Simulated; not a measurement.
# Infrared spectrum of TiO₂ from first principles

TiO₂, trigonal, space group P3̄m1 (No. 164), with a = 2.991 Å and c = 5.497 Å. The modes were computed with PBE by linear response. Each line is drawn with a width of 12 cm⁻¹, chosen for the plot; the lines are those of transverse modes, and the longitudinal ones of polar modes lie higher.

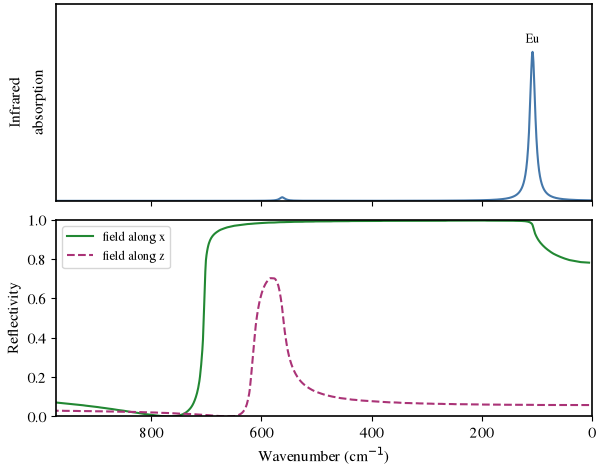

Of the 9 modes at the zone centre three are acoustic. The other 6 lie at four frequencies. In the infrared spectrum the Eu mode at 107.7 cm⁻¹ stands out. With the field along x more than 80 % of the light is reflected from about 45 to 700 cm⁻¹: the reststrahlen band. The reflectivity treats each mode as an oscillator whose damping is assumed to be 2 % of its frequency.

```
frequency (cm⁻¹)  modes  symmetry  infrared (strongest = 100)
           107.7      2        Eu                         100
           480.1      2        Eg                           0
           562.0      1       A2u                         2.4
           577.0      1       A1g                           0
```

This is a hypothetical crystal: its structure was drawn up for calculations, not measured.

Cost of the run (DFPT phonons, PBE, TiO2, 3 atoms, k-mesh 9×9×4, cutoff 420 eV): 16 s of wall time on 4 threads of Intel Xeon Platinum 8488C (Sapphire Rapids), shared host.
